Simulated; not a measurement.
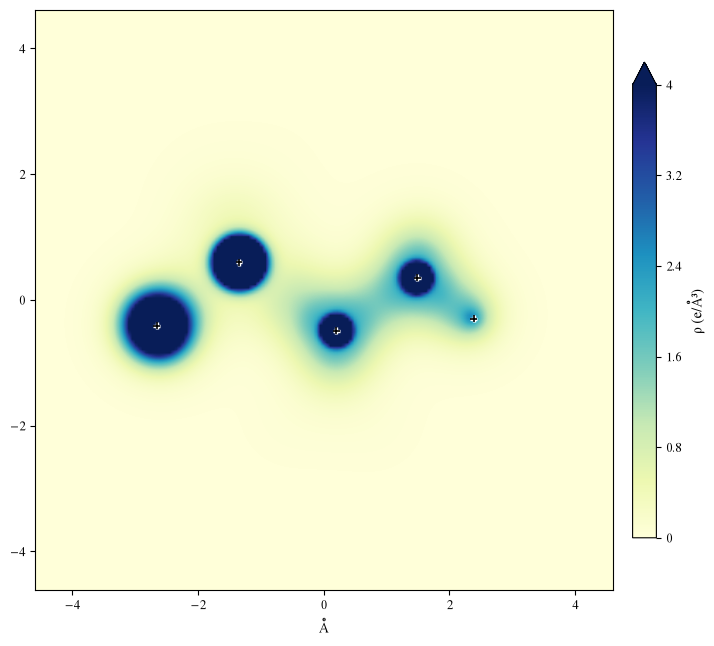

The electron density on a plane through atoms (crosses mark nuclei in the plane).

Level of theory: isolated molecule in a Gaussian basis; Kohn-Sham density functional theory, functional PBE0.

Candidates:
A. C4H7BCl2O
B. CH9O2PSi3
C. C3H10FPSi

Q: Which system is this?

A: Candidate C: C3H10FPSi on the plane of atoms C3, C2 and Si6, which holds C, F, Si and H. C–C (1.54 Å): ρ at the midpoint is about 1.6 e/Å³. Si–F (1.65 Å): ρ is about 0.94 e/Å³ halfway.

Time and hardware: 3 timed runs behind this (inputs of 15 to 16 atoms) took 6.6 to 11 s of wall time each, on 4 threads of Arm Neoverse V1. The hosts were shared, and the program was a development build.
